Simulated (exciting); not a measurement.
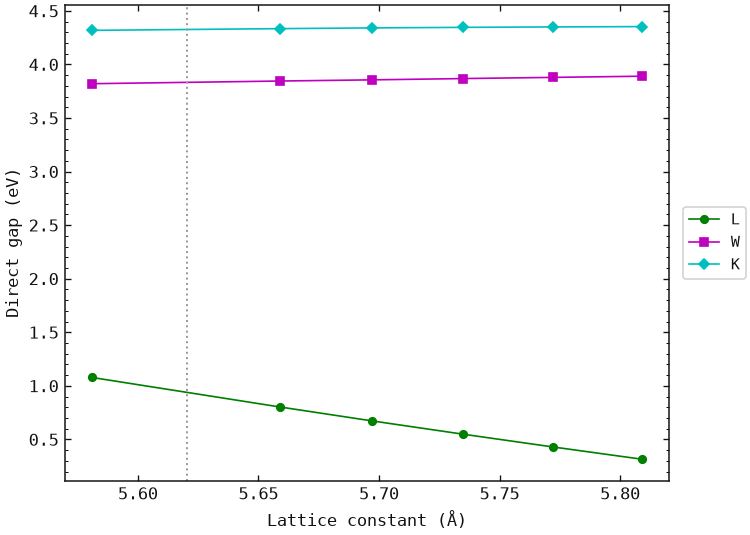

Direct gap at each named k point. One run is left out (dotted line).

System: rocksalt AlCl, space group Fm-3m, 2 atoms in the primitive cell. The cell is scaled uniformly. Level of theory: PBEsol, all-electron LAPW+lo, shipped species files, valence relativity iora*, no spin polarisation, no spin-orbit coupling, 8×8×8 k mesh, Fermi-Dirac smearing of 0.05 eV; code exciting sodium.

| cell | L (eV) | W (eV) | K (eV) |
| --- | --- | --- | --- |
| a = 5.581 Å | 1.08 | 3.82 | 4.32 |
| a = 5.659 Å | 0.80 | 3.84 | 4.33 |
| a = 5.697 Å | 0.67 | 3.86 | 4.34 |
| a = 5.735 Å | 0.55 | 3.87 | 4.35 |
| a = 5.772 Å | 0.43 | 3.88 | 4.35 |
| a = 5.809 Å | 0.31 | 3.89 | 4.35 |

Q: What does the missing run, at a = 5.620 Å, give?

A: Fits through the other points against the logarithm of the volume give 0.94 eV at L, 3.83 eV at W and 4.33 eV at K (straight lines). The run itself gives 0.94, 3.83 and 4.33 eV, within 0.01 eV of the estimates.

The smallest gap over all k points computed is 0.74, 0.75, 0.73, 0.67, 0.55, 0.43 and 0.31 eV in turn; it lies up to 0.34 eV under the lowest value plotted. LDA, GGA and most meta-GGA functionals understate gaps. The cell was built by a generator and needn't be a form met in nature. The cell was invented and not relaxed, so its bond lengths can be off. Γ is left out: the lowest level there has a kink along the series, as when two levels cross.

Wall time of the runs with 2 atoms in the input: PBEsol equation of state (6 runs), 46 to 59 s each; PBEsol single point, 59 s. They ran on one thread of Arm Neoverse V2. Launch command: `OMP_NUM_THREADS=1 exciting_smp`. This isn't a like-for-like benchmark. The hosts were shared, so the times are rough.
